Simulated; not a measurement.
**Al7Tl: one candidate of a structure search**

The task: take a trial cell of Al7Tl to zero force and stress, then test the end with a random kick.

Computed with an electronic-structure code (DFT PBE, scalar-relativistic, plane waves, PAW, unless a step's input says otherwise).

### 1 The structure to begin with

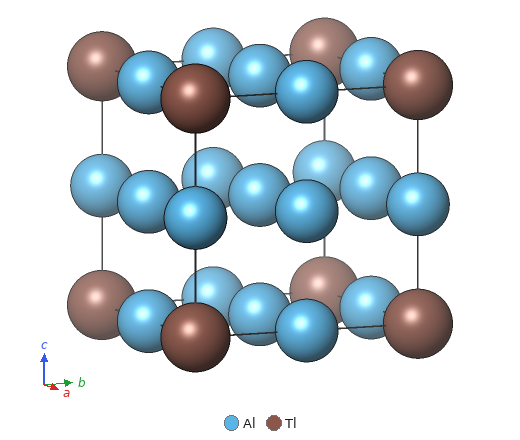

Start, viewed slightly off an axis; aluminium blue, thallium brown. Atoms on the faces are drawn again on the opposite ones.

Coordinates:

```
Al Tl
1.0
     5.40055    0.00000    0.00000
     0.00000    5.40055    0.00000
     0.00000    0.00000    5.40055
Al Tl
7 1
Direct
  0.50000 0.00000 0.00000
  0.00000 0.50000 0.00000
  0.00000 0.00000 0.50000
  0.00000 0.50000 0.50000
  0.50000 0.00000 0.50000
  0.50000 0.50000 0.00000
  0.50000 0.50000 0.50000
  0.00000 0.00000 0.00000
```

A structure generator made this guess: random cell by space group and Wyckoff sites (Pm-3m, No. 221). Its size is a rough estimate.

### 2 Probe: one point on a coarse mesh

File input.yaml:

```yaml
crystal:
  lattice:
    - [5.40054709, 0.0, 0.0]
    - [0.0, 5.40054709, 0.0]
    - [0.0, 0.0, 5.40054709]
  atoms:
    - { symbol: Al, position: [0.5, 0.0, 0.0] }
    - { symbol: Al, position: [0.0, 0.5, 0.0] }
    - { symbol: Al, position: [0.0, 0.0, 0.5] }
    - { symbol: Al, position: [0.0, 0.5, 0.5] }
    - { symbol: Al, position: [0.5, 0.0, 0.5] }
    - { symbol: Al, position: [0.5, 0.5, 0.0] }
    - { symbol: Al, position: [0.5, 0.5, 0.5] }
    - { symbol: Tl, position: [0.0, 0.0, 0.0] }
basis:
  ecutwfc: 420
kpoints:
  mp_grid: { grid: [4, 4, 4] }
hamiltonian:
  xc: pbe
scf:
  occupations: { method: gaussian, width: 0.1 }
  lower_state_search: "off"
output:
  forces: true
  stress: true
  eigenvalues: true
```

The run is started by

```
dft run input.yaml --threads 1 --pin off --max-ram 2048MiB --backend cpu --events-out ev --progress --plain --runs-dir out
```

The log of the run (excerpt; [...] marks lines left out):

```text
Warning: RAYON_NUM_THREADS=1 ignored (pool sized by the plan → 1); use --threads N
[...]
Pseudopotentials: kind: paw
Pseudopotential: Al, paw, valence charge 3, recommended cutoff 420 eV (normal), Al.paw
Pseudopotential: Tl, paw, valence charge 13, recommended cutoff 420 eV (normal), Tl.paw
Functional definition: PBE
[...]
Crystal: 8 atoms, lattice volume = 157.512 Å³
Basis set: ecut = 420 eV, 3071 PW (Γ), exchange–correlation on 80×80×80 points (8 copies of the dense FFT grid, shifted against one another)
Bands: 25, of which v1, the nominal top of the filled ones, is band 17 counted from 1 (16 counted from 0)
Symmetry: 48 space group operations
Space group: Pm-3m (ITA 221), of the structure as read, at distance tolerance 5.4e-5 Å
[...]
Fermi energy:    7.156239 eV
[...]
--- Forces (eV/Å), atoms counted from 1 ---
  atom   1  Al     0.00000000    -0.00000000     0.00000000
  atom   2  Al    -0.00000000     0.00000000    -0.00000000
  atom   3  Al     0.00000000     0.00000000     0.00000000
  atom   4  Al     0.00000000     0.00000000    -0.00000000
  atom   5  Al     0.00000000     0.00000000     0.00000000
  atom   6  Al     0.00000000     0.00000000     0.00000000
  atom   7  Al     0.00000000    -0.00000000    -0.00000000
  atom   8  Tl    -0.00000000     0.00000000     0.00000000
[...]
--- Stress (GPa, compression-positive) ---
        5.233942       0.000000       0.000000
        0.000000       5.233942       0.000000
        0.000000       0.000000       5.233942
  P = ⅓ Tr σ = 5.2339 GPa (52.339 kbar)
--- Band table (eV; the first three rows and the last of 10) ---
[... band rows left out ...]
[...]
```

It took 2.6 s on 1 thread of Arm Neoverse V1, shared host; peak memory 0.36 GiB.

Read-out: pressure 5.2 GPa, largest force 0.00 eV/Å, gap on this mesh none (metal). A guess like this is first relaxed loosely on the coarse mesh.

### 3 Coarse relaxation

Changes to input.yaml since step 2:

```diff
@@ -27 +27,6 @@
   eigenvalues: true
+relax:
+  adjacent_minimum: "off"
+  f_tol: 0.04
+  max_steps: 70
+  cell: { stress_tol: 0.4 }
```

The run is started by

```
dft run input.yaml --threads 1 --pin off --max-ram 2048MiB --backend cpu --events-out ev --progress --plain --runs-dir out
```

The log of the run:

```text
Warning: RAYON_NUM_THREADS=1 ignored (pool sized by the plan → 1); use --threads N
Engine: dft, aarch64-unknown-linux-gnu
[... 4 set-up lines as earlier in the session ...]
  parameter kappa = 0.804
  parameter beta = 0.06672455060314922
  exchange = pbe_x(kappa = kappa, mu = beta*pi^2/3)
  correlation = pbe_c(beta = beta)
Crystal: 8 atoms, lattice volume = 157.512 Å³
Basis set: ecut = 420 eV, 3071 PW (Γ), exchange–correlation on 80×80×80 points (8 copies of the dense FFT grid, shifted against one another)
Bands: 25, of which v1, the nominal top of the filled ones, is band 17 counted from 1 (16 counted from 0)
[... 2 set-up lines as earlier in the session ...]
k-points: 10 of 64
Non-local potential: Al, projectors of the file, l = 0: 2, l = 1: 2, l = 2: 1
Non-local potential: Tl, projectors of the file, l = 0: 2, l = 1: 2, l = 2: 2, l = 3: 1
PAW form: soft (Blöchl's): semilocal exchange-correlation on the pseudo side does not see the compensation charge
PAW one-centre angular grid: Al, 110 points (default); XC on 64 Gauss nodes
PAW one-centre angular grid: Tl, 590 points (default); XC on 64 Gauss nodes
Initial density: superposition of atomic densities (neutral atoms: chi_scale 0, normalization atom), corrected by the library's trained network
Initial wavefunctions: pseudopotential atomic-orbital guess
Functional: x = pbe(κ = 0.804, μ = 0.2195149727645171), c = pbe(β = 0.06672455060314922)
SCF iter   1: F=—  HF=-15203.307090 eV  |F-HF|=—  |Δ(HF+E_count)|=         —  Δρ=2.77e-3  dr2=2.40e-2  ethr=1.77e-3  ⟨swp⟩=9.0  Hψ=1552  notcnv=0
preconditioner: auto → Resta (q_TF=auto, 2.113 Å⁻¹)  ε∞=5.1  [insulator: Δε(μ)=0.328 eV  Ē_g=8.567 eV  σ=0.100 eV  W_gap=0.52  n_scr=26 (ndim 8)  ℏωp=17.3 eV  f_vac=0.000  D(μ)=4.71/eV (n_scr^D=26)  ε∞_Penn≈5.1]
SCF iter   2: F=—  HF=-15203.303815 eV  |F-HF|=—  |Δ(HF+E_count)|=   3.27e-3  Δρ=1.66e-3  dr2=7.30e-3  ethr=7.06e-5  ⟨swp⟩=1.0  Hψ=330  notcnv=0
SCF iter   3: F=—  HF=-15203.302714 eV  |F-HF|=—  |Δ(HF+E_count)|=   1.10e-3  Δρ=2.84e-4  dr2=1.79e-4  ethr=2.15e-5  ⟨swp⟩=2.1  Hψ=367  notcnv=0
SCF iter   4: F=—  HF=-15203.302708 eV  |F-HF|=—  |Δ(HF+E_count)|=   5.71e-6  Δρ=5.97e-5  dr2=8.96e-6  ethr=5.28e-7  ⟨swp⟩=2.2  Hψ=405  notcnv=0
SCF iter   5: F=—  HF=-15203.302833 eV  |F-HF|=—  |Δ(HF+E_count)|=   1.25e-4  Δρ=1.44e-5  dr2=2.62e-7  ethr=2.64e-8  ⟨swp⟩=2.0  Hψ=386  notcnv=0
SCF iter   6: F=-15203.302834 eV  HF=-15203.302834 eV  |F-HF|=6.93e-9  |Δ(HF+E_count)|=   9.46e-8  Δρ=3.40e-6  dr2=1.39e-8  ethr=2.94e-10  ⟨swp⟩=8.3  Hψ=1173  notcnv=0
SCF 1 converged in 6 iterations: F = -15203.302834 eV  dr2 = 1.39e-8
relax step   1: F+E_penalty+E_count = -15203.30283360 eV  Δ(F+E_penalty+E_count) = +0.000e0 eV  max|allowed force component| = 1.683e-29 eV/Å  Δτ_max = 0.0000 Å  P = +5.234 GPa  Ω = 157.512 Å³  (6 SCF iters, dr2 threshold 1.00e-7 eV, accepted)
Crystal: 8 atoms, lattice volume = 173.546 Å³
Basis set: ecut = 420 eV, 3407 PW (Γ), exchange–correlation on 80×80×80 points (8 copies of the dense FFT grid, shifted against one another)
Initial density: handed on by an earlier stage of this run
Initial wavefunctions: those handed on with the density
iter 1 solved again at ethr=1.45e-4 eV; its pass at ethr=3.10e-3 eV (dr2=4.92e-2 eV) is discarded
SCF iter   1: F=—  HF=-15203.532929 eV  |F-HF|=—  |Δ(HF+E_count)|=         —  Δρ=3.18e-3  dr2=5.09e-2  ethr=1.45e-4  ⟨swp⟩=1.1  Hψ=1573  notcnv=0
preconditioner: auto → Resta (q_TF=auto, 2.079 Å⁻¹)  ε∞=4.9  [insulator: Δε(μ)=0.171 eV  Ē_g=8.272 eV  σ=0.100 eV  W_gap=0.73  n_scr=26 (ndim 8)  ℏωp=16.4 eV  f_vac=0.000  D(μ)=2.27/eV (n_scr^D=6)  ε∞_Penn≈4.9]
SCF iter   2: F=—  HF=-15203.516331 eV  |F-HF|=—  |Δ(HF+E_count)|=   1.66e-2  Δρ=1.43e-3  dr2=5.53e-3  ethr=1.45e-4  ⟨swp⟩=2.4  Hψ=406  notcnv=0
SCF iter   3: F=—  HF=-15203.514060 eV  |F-HF|=—  |Δ(HF+E_count)|=   2.27e-3  Δρ=4.99e-4  dr2=3.80e-4  ethr=1.63e-5  ⟨swp⟩=2.6  Hψ=419  notcnv=0
SCF iter   4: F=—  HF=-15203.514440 eV  |F-HF|=—  |Δ(HF+E_count)|=   3.80e-4  Δρ=6.79e-5  dr2=8.44e-6  ethr=1.12e-6  ⟨swp⟩=2.5  Hψ=384  notcnv=0
SCF iter   5: F=-15203.514439 eV  HF=-15203.514439 eV  |F-HF|=3.58e-8  |Δ(HF+E_count)|=   9.98e-7  Δρ=6.25e-6  dr2=9.66e-8  ethr=2.35e-9  ⟨swp⟩=7.2  Hψ=1200  notcnv=0
SCF 2 converged in 5 iterations: F = -15203.514439 eV  dr2 = 9.66e-8
relax step   2: F+E_penalty+E_count = -15203.51443938 eV  Δ(F+E_penalty+E_count) = -2.116e-1 eV  max|allowed force component| = 5.827e-31 eV/Å  Δτ_max = 0.0000 Å  P = -0.629 GPa  Ω = 173.546 Å³  energy of the carried Pulay correction = -5.021e-3 eV  (5 SCF iters, dr2 threshold 8.00e-7 eV, accepted)
Crystal: 8 atoms, lattice volume = 171.671 Å³
iter 1 solved again at ethr=1.08e-6 eV; its pass at ethr=3.10e-3 eV (dr2=3.68e-4 eV) is discarded
SCF iter   1: F=—  HF=-15203.518730 eV  |F-HF|=—  |Δ(HF+E_count)|=         —  Δρ=3.16e-4  dr2=4.93e-4  ethr=1.08e-6  ⟨swp⟩=2.0  Hψ=1463  notcnv=0
preconditioner: auto → Resta (q_TF=auto, 2.083 Å⁻¹)  ε∞=5.1  [insulator: Δε(μ)=0.190 eV  Ē_g=8.203 eV  σ=0.100 eV  W_gap=0.77  n_scr=26 (ndim 8)  ℏωp=16.5 eV  f_vac=0.000  D(μ)=2.06/eV (n_scr^D=6)  ε∞_Penn≈5.1]
SCF iter   2: F=—  HF=-15203.519019 eV  |F-HF|=—  |Δ(HF+E_count)|=   2.89e-4  Δρ=1.37e-4  dr2=5.34e-5  ethr=1.08e-6  ⟨swp⟩=2.0  Hψ=393  notcnv=0
SCF iter   3: F=—  HF=-15203.518996 eV  |F-HF|=—  |Δ(HF+E_count)|=   2.28e-5  Δρ=4.54e-5  dr2=2.97e-6  ethr=1.57e-7  ⟨swp⟩=2.7  Hψ=408  notcnv=0
SCF iter   4: F=-15203.518995 eV  HF=-15203.518995 eV  |F-HF|=1.25e-8  |Δ(HF+E_count)|=   7.06e-7  Δρ=7.43e-6  dr2=8.64e-8  ethr=2.35e-9  ⟨swp⟩=5.6  Hψ=1043  notcnv=0
SCF 3 converged in 4 iterations: F = -15203.518995 eV  dr2 = 8.64e-8
relax step   3: F+E_penalty+E_count = -15203.51899520 eV  Δ(F+E_penalty+E_count) = -4.556e-3 eV  max|allowed force component| = 3.338e-31 eV/Å  Δτ_max = 0.0000 Å  P = -0.047 GPa  Ω = 171.671 Å³  energy of the carried Pulay correction = -4.459e-3 eV  (4 SCF iters, dr2 threshold 8.00e-7 eV, accepted)
Initial wavefunctions: pseudopotential atomic-orbital guess (no wavefunctions were taken with the density)
iter 1 solved again at ethr=5.99e-8 eV; its pass at ethr=3.10e-3 eV (dr2=2.04e-5 eV) is discarded
SCF iter   1: F=—  HF=-15203.525373 eV  |F-HF|=—  |Δ(HF+E_count)|=         —  Δρ=9.37e-5  dr2=2.03e-6  ethr=5.99e-8  ⟨swp⟩=3.2  Hψ=2141  notcnv=0
preconditioner: auto → Resta (q_TF=auto, 2.083 Å⁻¹)  ε∞=5.0  [insulator: Δε(μ)=0.191 eV  Ē_g=8.212 eV  σ=0.100 eV  W_gap=0.77  n_scr=26 (ndim 8)  ℏωp=16.5 eV  f_vac=0.000  D(μ)=2.05/eV (n_scr^D=6)  ε∞_Penn≈5.0]
SCF iter   2: F=—  HF=-15203.525837 eV  |F-HF|=—  |Δ(HF+E_count)|=   4.64e-4  Δρ=4.77e-5  dr2=4.35e-7  ethr=5.96e-9  ⟨swp⟩=2.0  Hψ=417  notcnv=0
SCF iter   3: F=—  HF=-15203.525842 eV  |F-HF|=—  |Δ(HF+E_count)|=   5.49e-6  Δρ=8.26e-6  dr2=1.68e-8  ethr=1.28e-9  ⟨swp⟩=2.0  Hψ=417  notcnv=0
SCF iter   4: F=-15203.525843 eV  HF=-15203.525843 eV  |F-HF|=1.84e-10  |Δ(HF+E_count)|=   1.61e-7  Δρ=5.84e-7  dr2=4.15e-10  ethr=1.51e-11  ⟨swp⟩=5.7  Hψ=955  notcnv=0
SCF 4 converged in 4 iterations: F = -15203.525843 eV  dr2 = 4.15e-10
relax step   4: F+E_penalty+E_count = -15203.52584251 eV  Δ(F+E_penalty+E_count) = -6.847e-3 eV  max|allowed force component| = 3.297e-31 eV/Å  Δτ_max = 0.0000 Å  P = +0.003 GPa  Ω = 171.671 Å³  stress off target by 2.92e-3 GPa  SCF on the basis re-selected at this cell (its energy is not comparable with the rows above)  (4 SCF iters)
basis re-selected at this cell: Δ(F+E_penalty+E_count) = -6.847e-3 eV, ΔP = +0.050 GPa vs the last step (what re-selecting the basis moved, of the pressure what is left beyond the Pulay correction that the steps carried, after the strain that the cell walked since its last selection, with what the two solves' SCF thresholds leave and, on support functions, any second-order correction that the steps lacked; it is no measure of the basis error at this ecutwfc). This SCF's stress stands 2.92e-3 GPa from its target on what of the cell is left free (relax.cell.stress_tol is 4.00e-1 GPa) and its largest allowed force component is 3.30e-31 eV/Å (relax.f_tol is 4.00e-2 eV/Å): within both
SCF converged after 4 iterations
Free energy (F): -15203.525843 eV
Harris-Foulkes:  -15203.525843 eV  (|F-HF|=1.84e-10)
Internal energy: -15203.515613 eV  (E = F + TS)
E sigma→0 (E₀):  -15203.520728 eV
Entropy (-TS):   -0.010229 eV (-1.279 meV/atom)
Fermi energy:    6.159437 eV
--- Per-component energies (eV) ---
  E_band       = 6.360004
  E_kinetic    = 479.259333
  E_local      = -1368.943319  (includes V_loc(G=0)·N_el)
  E_nonlocal   = 392.241286
  E_hartree    = 569.331375
  E_xc         = -501.028983
  E_vxc        = -334.673295  (∫ρ·V_xc dr)
  E_paw        = -13436.458366  (= ΣΔE_a)
  E_vpaw       = -300.186709  (= ΣTr[D̂ρ^β])
  E_aug_tail   = 0.000020  (compensation charges beyond the density's cutoff)
  E_ewald      = -1337.916960
  E_smearing   = -0.010229  (= −TS)
  E_closure    = 0.000000  (closes the sum)
  Σ components = -15203.525843   (vs F -15203.525843, Δ=0.00e0)
--- Forces (eV/Å), atoms counted from 1 ---
  atom   1  Al    -0.00000000    -0.00000000     0.00000000
  atom   2  Al     0.00000000     0.00000000    -0.00000000
  atom   3  Al     0.00000000     0.00000000    -0.00000000
  atom   4  Al    -0.00000000    -0.00000000    -0.00000000
  atom   5  Al    -0.00000000     0.00000000     0.00000000
  atom   6  Al     0.00000000     0.00000000    -0.00000000
  atom   7  Al    -0.00000000    -0.00000000     0.00000000
  atom   8  Tl     0.00000000     0.00000000     0.00000000
  max |Σ_I F_I| component: 5.18e-31 eV/Å
--- Stress (GPa, compression-positive) ---
        0.002915       0.000000       0.000000
        0.000000       0.002915       0.000000
        0.000000       0.000000       0.002915
  P = ⅓ Tr σ = 0.0029 GPa (0.029 kbar)
--- Band table (eV; the first three rows and the last of 10) ---
  k-point 0: bands = ["-5.6336", "-5.6336", "-5.3583", "-5.3583", "-5.3583", "-3.4392", "0.1974", "1.3757", "1.3757", "2.3686", "2.3686", "2.3686", "5.1242", "5.7023", "5.7023", "5.7023", "5.7891", "5.7891", "5.7891", "6.0072", "6.0072", "8.9486", "8.9486", "8.9486", "8.9933"]
  k-point 1: bands = ["-5.6322", "-5.6156", "-5.3616", "-5.3616", "-5.3581", "-3.1558", "-0.6728", "0.9641", "1.6522", "2.6608", "2.6608", "3.4371", "3.9184", "4.4786", "4.7974", "4.7974", "5.9753", "6.0270", "6.0270", "7.9472", "8.0853", "8.0853", "8.2896", "8.4678", "9.1910"]
  k-point 2: bands = ["-5.6307", "-5.5979", "-5.3648", "-5.3648", "-5.3579", "-2.5737", "-1.7771", "1.4488", "2.2841", "2.3394", "2.6764", "3.4203", "3.4203", "3.6106", "3.6106", "6.5857", "6.8048", "6.8048", "6.8386", "6.8982", "6.8982", "7.4977", "7.8409", "9.6573", "10.4677"]
  k-point 9: bands = ["-5.5727", "-5.5727", "-5.3747", "-5.3747", "-5.3747", "-1.2308", "0.4472", "0.4472", "0.4472", "0.6134", "0.6708", "0.6708", "0.6708", "8.9137", "8.9137", "8.9137", "8.9177", "8.9177", "8.9177", "9.0100", "9.0100", "9.1422", "9.1422", "9.1422", "9.3299"]
--- Relaxed structure (3 steps of the walk, 3 accepted, 1 SCFs on fresh bases) ---
  F+E_penalty+E_count = -15203.52584251 eV   max|allowed force component| = 3.297e-31 eV/Å   (the final SCF, on the basis selected at the relaxed cell)
  cell:  # Å, volume = 171.6709 Å³
    - [5.55774864035232, 2.6321042573292222e-33, -2.0543252740130515e-33]
    - [1.6049416203226963e-33, 5.55774864035232, 0.0]
    - [-2.0543252740130515e-33, 0.0, 5.55774864035232]
  atoms:
    - { symbol: Al, position: [0.5, -1.9376220945985548e-33, 2.565854121688508e-49] }
    - { symbol: Al, position: [-1.6642152959740407e-34, 0.5, -9.509801691281405e-35] }
    - { symbol: Al, position: [-2.615195465102248e-34, -3.2095580708075763e-34, 0.5] }
    - { symbol: Al, position: [3.162009062351014e-33, 0.5, 0.5] }
    - { symbol: Al, position: [0.5, -1.9376220945985767e-33, 0.5] }
    - { symbol: Al, position: [0.5, 0.5, 2.852940507384405e-34] }
    - { symbol: Al, position: [0.5, 0.5, 0.5] }
    - { symbol: Tl, position: [-3.399754104633016e-33, 1.1055144466114687e-33, 9.449410713565377e-49] }
```

It took 11 s on 1 thread of Arm Neoverse V1, shared host; peak memory 0.38 GiB.

Step by step:

```csv
step,E - E(step 1) (eV/cell),largest force component (eV/Å),pressure (GPa),volume (Å³)
1,0.0000,0.0000,5.23,157.51
2,-0.2116,0.0000,-0.63,173.55
3,-0.2162,0.0000,-0.05,171.67
4,-0.2230,0.0000,0.00,171.67
```

Step 1 is the start. Step 4 repeats the geometry before it on a plane-wave basis chosen anew for that cell, so its energy need not be comparable with the rows above.

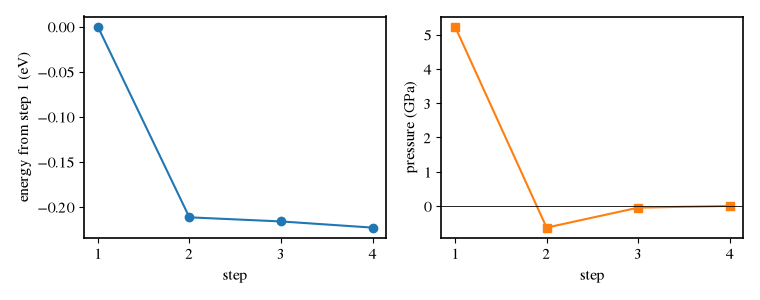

Energy and pressure along the relaxation.

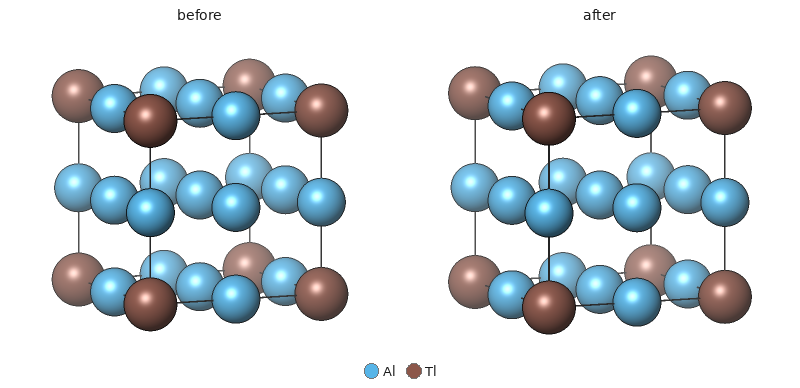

The structure before (left) and after (right) the relaxation, drawn at the same scale.

|  | before | after | change |
| --- | --- | --- | --- |
| a (Å) | 5.401 | 5.558 | +2.9 % |
| b (Å) | 5.401 | 5.558 | +2.9 % |
| c (Å) | 5.401 | 5.558 | +2.9 % |
| volume (Å³/atom) | 19.69 | 21.46 | +9.0 % |
| shortest distance (Å) | 2.700 | 2.779 | +2.9 % |
| space group (0.01 Å) | Pm-3m | Pm-3m | same |

The run keeps the 48 symmetry operations of the start, so it could not have lowered the symmetry.

[end of part 1 of 4]
